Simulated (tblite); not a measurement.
## C4H17NSi3: geometry relaxation

The run: geometry relaxation of C4H17NSi3, SMILES CC(C)([SiH3])CN[SiH2][SiH3]. Method and program: GFN2-xTB geometry optimisation, gas phase (tblite 0.8.0).

It belongs to a series of runs on one base structure; here: NH inserted into a C-Si bond.

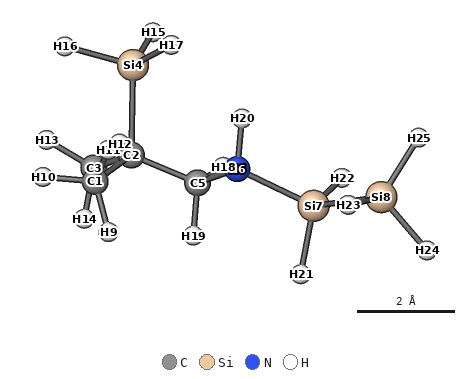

Figure 1. The input geometry (ball-and-stick view, seen at a tilt; atoms are numbered from 1 in the order of the input).

Results in brief

| quantity | value |
| --- | --- |
| outcome | converged |
| total energy | −689.9780 eV |
| hardware | 1 CPU thread, shared host |
| wall time | 3.4 s |
| peak memory | 0.18 GiB |

The input
```
{"job": {"kind": "relax", "xc": "GFN2-xTB", "basis": "xTB"}, "charge": 0, "multiplicity": 1}
C     -1.433400    -1.454900     1.171600
C     -1.471100    -0.383600     0.062000
C     -2.538900    -0.713400    -0.936200
Si    -2.020100     1.215900     0.898900
C     -0.131600    -0.242100    -0.588500
N      0.921600     0.146400     0.308600
Si     2.415800     0.269700    -0.675900
Si     4.230400     0.713400     0.542900
H     -0.758800    -2.280800     0.879900
H     -2.454300    -1.832500     1.353100
H     -1.100100    -0.932300     2.082200
H     -2.592400     0.141300    -1.650700
H     -3.545600    -0.669600    -0.392400
H     -2.414000    -1.679800    -1.438100
H     -2.394600     2.246400    -0.065500
H     -3.243900     0.848300     1.688000
H     -1.027700     1.701000     1.878300
H     -0.162800     0.481600    -1.447600
H      0.145600    -1.218100    -1.029100
H      0.687700     1.077700     0.775000
H      2.603100    -1.044600    -1.296100
H      2.230800     1.289700    -1.709500
H      4.220200    -0.007600     1.843900
H      5.372400     0.211000    -0.230800
H      4.450600     2.141000     0.763900
```

The first line tells a small driver script what to run in tblite; the rest is the geometry in Å.

Command:
```bash
OMP_NUM_THREADS=1 python <driver script> task.json out
```

The program's output
```
step      E/eV     max force
  0    -689.18174    1.977
  1    -689.41452    0.946
  2    -689.49851    0.706
  3    -689.54358    0.700
  4    -689.61322    0.424
  5    -689.64139    0.375
  6    -689.67248    0.323
  7    -689.69698    0.293
  8    -689.71886    0.304
  9    -689.73637    0.269
 10    -689.75381    0.248
 11    -689.76828    0.205
 12    -689.77787    0.208
 13    -689.78370    0.186
 14    -689.78845    0.145
 15    -689.79337    0.134
 16    -689.79774    0.135
 17    -689.80106    0.126
 18    -689.80410    0.144
 19    -689.80814    0.145
 20    -689.81383    0.208
 21    -689.82065    0.232
 22    -689.82751    0.224
 23    -689.83398    0.177
 24    -689.83987    0.154
 25    -689.84504    0.163
 26    -689.84933    0.185
 27    -689.85281    0.153
 28    -689.85648    0.135
 29    -689.86131    0.206
 30    -689.86715    0.229
 31    -689.87323    0.189
 32    -689.87873    0.194
 33    -689.88323    0.166
 34    -689.88693    0.162
 35    -689.89053    0.164
 36    -689.89337    0.145
 37    -689.89646    0.153
 38    -689.89883    0.097
 39    -689.90209    0.101
 40    -689.90362    0.099
 41    -689.90644    0.109
 42    -689.90762    0.108
 43    -689.90867    0.091
 44    -689.90998    0.088
 45    -689.91211    0.113
 46    -689.91433    0.101
 47    -689.91601    0.087
 48    -689.91726    0.082
 49    -689.91868    0.091
 50    -689.92035    0.104
 51    -689.92178    0.076
 52    -689.92263    0.061
 53    -689.92328    0.065
 54    -689.92417    0.065
 55    -689.92528    0.073
 56    -689.92636    0.064
 57    -689.92724    0.064
 58    -689.92822    0.063
 59    -689.92975    0.093
 60    -689.93194    0.116
 61    -689.93433    0.116
 62    -689.93646    0.106
 63    -689.93846    0.107
 64    -689.94058    0.142
 65    -689.94274    0.118
 66    -689.94442    0.086
 67    -689.94558    0.067
 68    -689.94665    0.072
 69    -689.94784    0.083
 70    -689.94907    0.067
 71    -689.95018    0.072
 72    -689.95116    0.067
 73    -689.95201    0.076
 74    -689.95278    0.071
 75    -689.95344    0.045
 76    -689.95409    0.047
 77    -689.95458    0.062
 78    -689.95548    0.076
 79    -689.95667    0.058
 80    -689.95730    0.053
 81    -689.95782    0.044
 82    -689.95838    0.044
 83    -689.95905    0.052
 84    -689.95970    0.050
 85    -689.96030    0.046
 86    -689.96090    0.050
 87    -689.96159    0.051
 88    -689.96234    0.055
 89    -689.96296    0.077
 90    -689.96308    0.082
 91    -689.96372    0.046
 92    -689.96401    0.038
 93    -689.96448    0.033
 94    -689.96476    0.029
 95    -689.96512    0.040
 96    -689.96533    0.030
 97    -689.96552    0.024
 98    -689.96564    0.028
 99    -689.96583    0.032
100    -689.96610    0.048
101    -689.96643    0.041
102    -689.96671    0.029
103    -689.96689    0.027
104    -689.96704    0.029
105    -689.96723    0.036
106    -689.96751    0.040
107    -689.96787    0.037
108    -689.96826    0.042
109    -689.96862    0.036
110    -689.96891    0.034
111    -689.96914    0.031
112    -689.96929    0.024
113    -689.96941    0.033
114    -689.96954    0.028
115    -689.96970    0.027
116    -689.96987    0.025
117    -689.96997    0.023
118    -689.97009    0.023
119    -689.97021    0.028
120    -689.97041    0.032
121    -689.97067    0.035
122    -689.97099    0.036
123    -689.97127    0.033
124    -689.97145    0.031
125    -689.97157    0.023
126    -689.97166    0.019
127    -689.97177    0.023
128    -689.97191    0.025
129    -689.97206    0.031
130    -689.97225    0.036
131    -689.97249    0.035
132    -689.97279    0.033
133    -689.97309    0.036
134    -689.97332    0.029
135    -689.97349    0.026
136    -689.97364    0.025
137    -689.97383    0.034
138    -689.97401    0.033
139    -689.97421    0.033
140    -689.97435    0.026
141    -689.97445    0.018
142    -689.97454    0.025
143    -689.97464    0.026
144    -689.97475    0.024
145    -689.97487    0.028
146    -689.97498    0.029
147    -689.97512    0.030
148    -689.97529    0.032
149    -689.97549    0.033
150    -689.97566    0.030
151    -689.97579    0.028
152    -689.97589    0.025
153    -689.97600    0.022
154    -689.97612    0.028
155    -689.97621    0.038
156    -689.97630    0.032
157    -689.97640    0.026
158    -689.97653    0.027
159    -689.97667    0.030
160    -689.97682    0.027
161    -689.97693    0.021
162    -689.97703    0.018
163    -689.97713    0.022
164    -689.97723    0.022
165    -689.97731    0.018
166    -689.97738    0.018
167    -689.97746    0.019
168    -689.97754    0.015
169    -689.97761    0.016
170    -689.97768    0.020
171    -689.97776    0.023
172    -689.97785    0.026
173    -689.97796    0.020
174    -689.97801    0.012
175    -689.97804    0.009
```

Trajectory as extended XYZ (Å, eV, eV/Å), 4 of the 176 frames kept, from step=0 to step=175
```
25
Properties=species:S:1:pos:R:3:forces:R:3 step=0 energy=-689.18174
C    -1.4334   -1.4549    1.1716    0.0280   0.2340  -0.0410
C    -1.4711   -0.3836    0.0620   -0.3370  -0.1480   0.9260
C    -2.5389   -0.7134   -0.9362   -1.7510   0.8260  -0.2120
Si   -2.0201    1.2159    0.8989   -0.6590   0.4770   0.9190
C    -0.1316   -0.2421   -0.5885    0.1510  -0.0220  -0.9650
N     0.9216    0.1464    0.3086    1.2590   1.5040  -0.2440
Si    2.4158    0.2697   -0.6759   -1.1660  -0.2050   0.6790
Si    4.2304    0.7134    0.5429    0.6060  -0.1660   0.8450
H    -0.7588   -2.2808    0.8799   -0.3850   0.4040   0.4110
H    -2.4543   -1.8325    1.3531    0.5570   0.0460  -0.0710
H    -1.1001   -0.9323    2.0822    0.1730  -0.8130  -0.1800
H    -2.5924    0.1413   -1.6507    0.0480  -0.9450  -0.0210
H    -3.5456   -0.6696   -0.3924    1.1440  -0.4730  -0.8250
H    -2.4140   -1.6798   -1.4381   -0.0560   0.3920   0.0790
H    -2.3946    2.2464   -0.0655    0.1000   0.0600  -0.0430
H    -3.2439    0.8483    1.6880    0.4280   0.2100  -0.2870
H    -1.0277    1.7010    1.8783   -0.1650   0.0370  -0.1530
H    -0.1628    0.4816   -1.4476   -0.4320  -0.4050   0.3260
H     0.1456   -1.2181   -1.0291    0.0660   0.2530   0.1130
H     0.6877    1.0777    0.7750    0.3790  -1.6730  -0.7160
H     2.6031   -1.0446   -1.2961   -0.1970  -0.0050  -0.1490
H     2.2308    1.2897   -1.7095   -0.0810   0.0040  -0.3210
H     4.2202   -0.0076    1.8439    0.1510   0.3180  -0.3060
H     5.3724    0.2110   -0.2308    0.0420   0.0880   0.1360
H     4.4506    2.1410    0.7639    0.0970   0.0040   0.1030
25
Properties=species:S:1:pos:R:3:forces:R:3 step=58 energy=-689.92822
C    -1.2034   -1.4113    1.1155   -0.0050   0.0010   0.0420
C    -1.5039   -0.3126    0.0970    0.0050  -0.0180  -0.0120
C    -2.6367   -0.7696   -0.8249   -0.0120  -0.0350   0.0080
Si   -2.0356    1.3097    0.9654   -0.0340   0.0090   0.0450
C    -0.2647   -0.0969   -0.7738    0.0410  -0.0070  -0.0250
N     0.9404    0.1586   -0.0226    0.0040   0.0490  -0.0260
Si    2.4707    0.1472   -0.8078   -0.0220   0.0070   0.0340
Si    4.0777    0.6927    0.7338   -0.0060  -0.0300   0.0080
H    -0.9892   -2.3544    0.6092   -0.0290   0.0490   0.0260
H    -2.0443   -1.5609    1.7905   -0.0130  -0.0270  -0.0340
H    -0.3312   -1.1441    1.7081   -0.0080  -0.0320   0.0130
H    -2.8316   -0.0345   -1.6057    0.0050  -0.0120   0.0600
H    -3.5525   -0.9236   -0.2588   -0.0250  -0.0110  -0.0170
H    -2.3720   -1.7103   -1.3087   -0.0260  -0.0010  -0.0070
H    -2.1882    2.3638   -0.0392    0.0100   0.0050  -0.0080
H    -3.3169    1.0799    1.6380    0.0240  -0.0090  -0.0130
H    -1.0596    1.7370    1.9715    0.0300  -0.0040   0.0110
H    -0.4725    0.7137   -1.4905    0.0340   0.0160  -0.0120
H    -0.0709   -1.0009   -1.3596   -0.0030  -0.0160  -0.0550
H     0.7812    0.8181    0.7236    0.0080   0.0550  -0.0250
H     2.5864   -1.2123   -1.3605   -0.0110   0.0190  -0.0210
H     2.5026    1.0515   -1.9799    0.0120  -0.0320  -0.0310
H     3.9482    0.0398    2.0390    0.0070  -0.0100   0.0050
H     5.3889    0.3184    0.2029    0.0280  -0.0150   0.0200
H     4.1662    2.1251    1.0253   -0.0110   0.0550   0.0140
25
Properties=species:S:1:pos:R:3:forces:R:3 step=117 energy=-689.96997
C    -0.9538   -1.4079    0.9737   -0.0040   0.0030   0.0050
C    -1.4465   -0.2940    0.0502   -0.0090  -0.0070  -0.0040
C    -2.6949   -0.7819   -0.6875   -0.0010  -0.0030  -0.0050
Si   -1.8635    1.2771    1.0672    0.0000  -0.0120  -0.0050
C    -0.3539    0.0040   -0.9878    0.0030   0.0060   0.0090
N     0.8557    0.4958   -0.3807    0.0150   0.0070   0.0000
Si    2.4481    0.0250   -0.8117   -0.0010  -0.0210   0.0000
Si    3.8147    0.6750    0.9173    0.0080  -0.0050  -0.0070
H    -0.7763   -2.3189    0.4018    0.0130  -0.0110   0.0160
H    -1.6879   -1.6287    1.7466   -0.0030   0.0110  -0.0060
H    -0.0212   -1.1194    1.4531    0.0040  -0.0080  -0.0080
H    -3.0850   -0.0152   -1.3551    0.0140   0.0030   0.0070
H    -3.4769   -1.0480    0.0209   -0.0040   0.0030  -0.0110
H    -2.4645   -1.6652   -1.2843   -0.0010   0.0110  -0.0050
H    -1.9444    2.4291    0.1625   -0.0140   0.0040   0.0000
H    -3.1588    1.0799    1.7203    0.0010   0.0000   0.0060
H    -0.8463    1.5331    2.0896    0.0010  -0.0030   0.0030
H    -0.7420    0.7192   -1.7290   -0.0030   0.0010   0.0040
H    -0.0982   -0.9142   -1.5243   -0.0050   0.0050   0.0000
H     0.7144    1.3925    0.0582    0.0020   0.0020   0.0030
H     2.3675   -1.4324   -0.9943   -0.0070  -0.0020   0.0000
H     2.8779    0.5415   -2.1315    0.0020  -0.0030  -0.0080
H     3.5422   -0.0095    2.1849    0.0000   0.0050   0.0120
H     5.2139    0.3787    0.5986   -0.0030   0.0050  -0.0030
H     3.7684    2.1084    1.2292   -0.0080   0.0070  -0.0040
25
Properties=species:S:1:pos:R:3:forces:R:3 step=175 energy=-689.97804
C    -0.9375   -1.4267    0.8890   -0.0010   0.0010   0.0020
C    -1.4402   -0.2716    0.0241    0.0020   0.0000  -0.0020
C    -2.6870   -0.7251   -0.7375    0.0010   0.0020  -0.0030
Si   -1.8698    1.2342    1.1284    0.0010  -0.0050  -0.0030
C    -0.3572    0.0887   -1.0062    0.0000  -0.0020   0.0010
N     0.8689    0.5348   -0.4005   -0.0020   0.0030  -0.0010
Si    2.4165   -0.1423   -0.6871    0.0000   0.0070   0.0060
Si    3.8210    0.7385    0.9012    0.0060   0.0040   0.0000
H    -0.7455   -2.3080    0.2764    0.0000   0.0040  -0.0030
H    -1.6736   -1.6917    1.6456   -0.0010  -0.0040   0.0060
H    -0.0106   -1.1525    1.3874    0.0030  -0.0060   0.0000
H    -3.0789    0.0773   -1.3601   -0.0010   0.0030  -0.0020
H    -3.4690   -1.0344   -0.0471    0.0020   0.0010  -0.0030
H    -2.4510   -1.5703   -1.3846   -0.0080  -0.0030   0.0000
H    -2.1449    2.3929    0.2724    0.0040   0.0040   0.0010
H    -3.0668    0.9086    1.9066   -0.0020   0.0020   0.0020
H    -0.7771    1.5519    2.0507    0.0000  -0.0040  -0.0030
H    -0.7508    0.8543   -1.6909    0.0000  -0.0040   0.0030
H    -0.1205   -0.7947   -1.6060   -0.0080  -0.0030   0.0020
H     0.7758    1.4377    0.0353    0.0030   0.0040   0.0010
H     2.2417   -1.6013   -0.5919    0.0010  -0.0060  -0.0070
H     2.8783    0.0816   -2.0764   -0.0040  -0.0040   0.0020
H     3.6528    0.1574    2.2370    0.0020   0.0030  -0.0010
H     5.2173    0.4954    0.5316    0.0020   0.0050   0.0060
H     3.6972    2.1894    1.0902   -0.0010  -0.0040  -0.0030
```

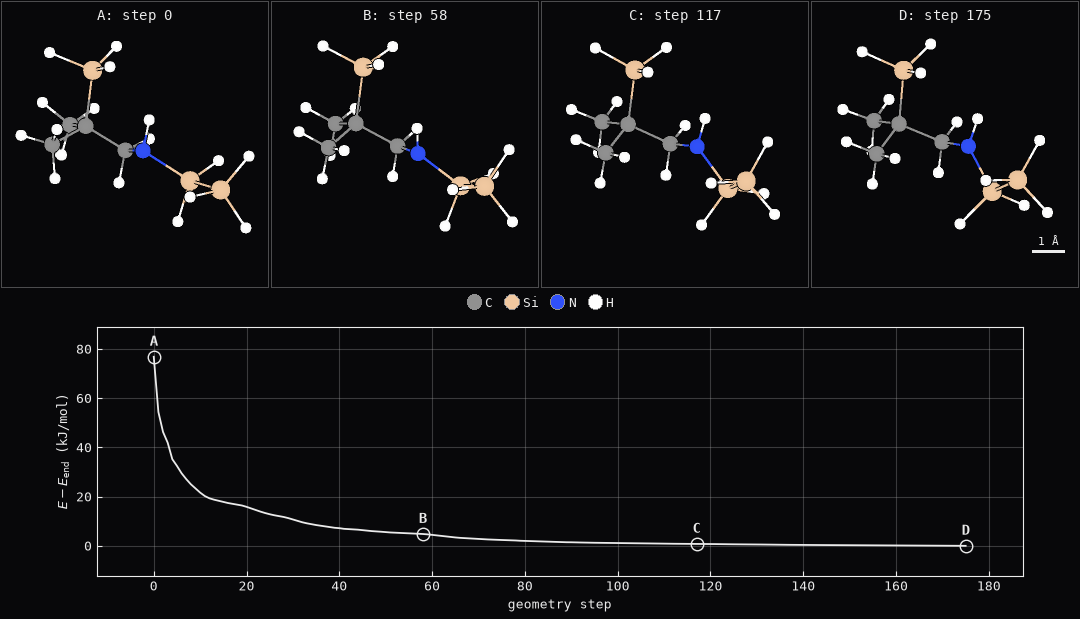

Figure 2. Frames of the relaxation (ball-and-stick view, seen at a tilt) above the curves, on which the letters mark them (steps are counted from 0).

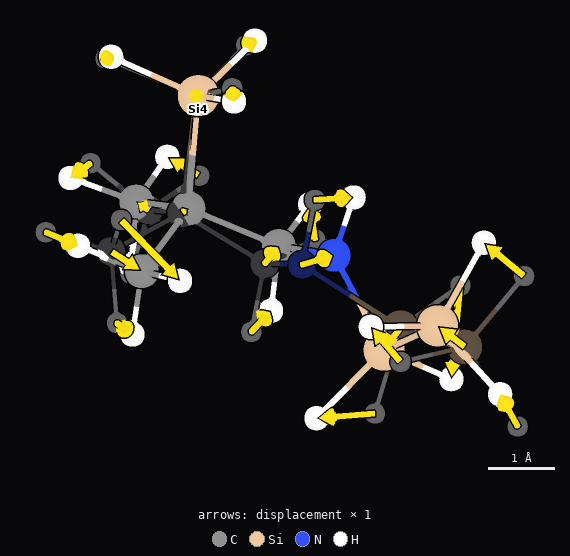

Figure 3. Start (faint) and end (solid) with the displacements as yellow arrows, at true length (ball-and-stick view, seen at a tilt). The two geometries are laid on each other by the best rigid fit. H22 moves most after the best rigid fit: 1.44 Å. By element the largest moves are H 1.44 Å, N 0.81 Å, C 0.58 Å, Si 0.54 Å. Distances before and after: N6–Si7 1.794 → 1.713 Å, Si7–Si8 2.230 → 2.296 Å, N6–H20 1.068 → 1.007 Å, C3–H13 1.145 → 1.088 Å. Among the angles that change: C5–N6–Si7 106.6° → 125.2°, Si7–N6–H20 111.2° → 120.7°, N6–Si7–Si8 113.0° → 106.6°. Over 175 geometry steps the energy falls by 76.8 kJ/mol. Largest force component: 1.8 eV/Å at the start, 0.008 eV/Å at the end. (Atoms are counted from 1 in the order of the input.)

Hardware: one thread of Arm Neoverse N1. The machine was shared with other jobs.
